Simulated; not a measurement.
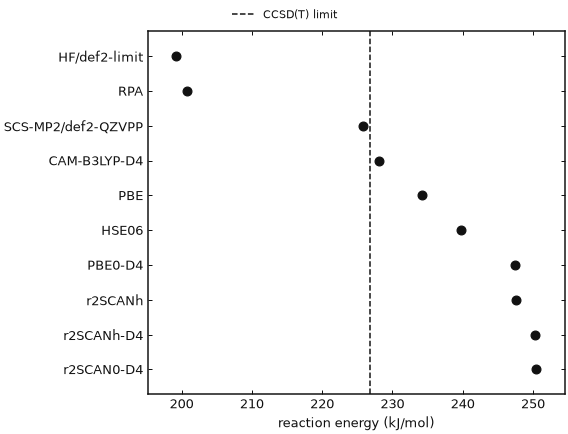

Electronic reaction energy of CH₇ClSi₂ (C[SiH2][SiH2]Cl) → CH₅ClSi (C[SiH2]Cl) + SiH₂ ([SiH2]) [singlet] (SMILES in brackets) at several levels (functionals in def2-TZVPP unless a basis is named), isolated molecules at PBE0-D4 triple-zeta geometries, minima by their frequencies, no zero-point or thermal terms. The line is frozen-core CCSD(T) at the basis limit (MP2 extrapolated from triple and quadruple zeta, plus CCSD(T) less MP2 in a smaller set). RPA holds a correlation term that converges slowly with the basis, so part of the distance to the limit is basis error. No dispersion term is added to PBE, HSE06 and r2SCANh. The distance of SCS-MP2/def2-QZVPP to the limit includes basis error. The limit lies 7.6 kJ/mol from CCSD(T)/def2-TZVPP, so the line itself is uncertain by a part of that.

What do zero-point energy and temperature add?

Zero-point change −14.8 kJ/mol; at 298.15 K and 1 bar the CCSD(T) limit plus thermal terms gives an enthalpy of reaction of 215.3 and a free energy of 172.3 kJ/mol (harmonic PBE0-D4 modes, ideal gas).

Give the values.

```
             level  kJ/mol  less CCSD(T) limit
     HF/def2-limit   199.3               −27.5
               RPA   200.7               −26.0
SCS-MP2/def2-QZVPP   225.8                −0.9
      CAM-B3LYP-D4   228.1                 1.4
               PBE   234.1                 7.4
             HSE06   239.7                13.0
           PBE0-D4   247.4                20.7
           r2SCANh   247.6                20.9
        r2SCANh-D4   250.3                23.5
        r2SCAN0-D4   250.4                23.7
     CCSD(T) limit   226.7                 0.0
```

Known limits of this run: one conformer of each flexible molecule.
